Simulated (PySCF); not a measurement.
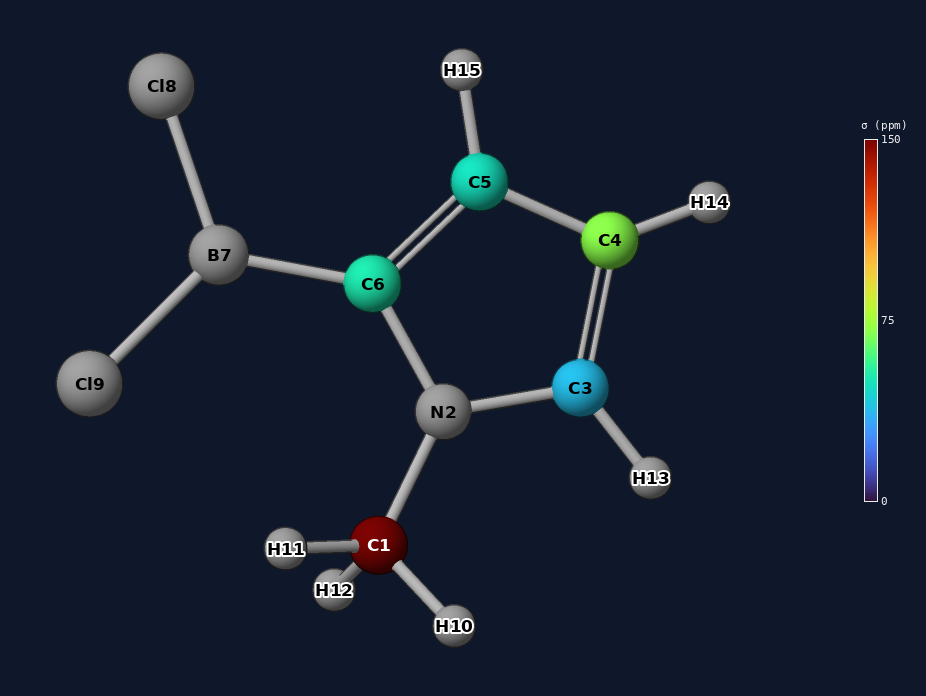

Atoms are coloured by their isotropic NMR shieldings (C only, the others grey). Geometry: a frame of a GFN2-xTB molecular-dynamics simulation, not a minimum. Level of theory: GIAO PBE0/pcSseg-1 NMR shielding, non-relativistic, gas phase (PySCF 2.14.0).

Give the isotropic NMR shieldings of the C atoms atom by atom.

```json
{"atom": "C1", "σ (ppm)": "149.7"}
{"atom": "C3", "σ (ppm)": "38.4"}
{"atom": "C4", "σ (ppm)": "70.9"}
{"atom": "C5", "σ (ppm)": "48.3"}
{"atom": "C6", "σ (ppm)": "52.1"}
```

The PBE0/pcSseg-1 NMR shielding run behind this (15 atoms in its input) took 88 s (wall time) on one thread (processor not recorded).
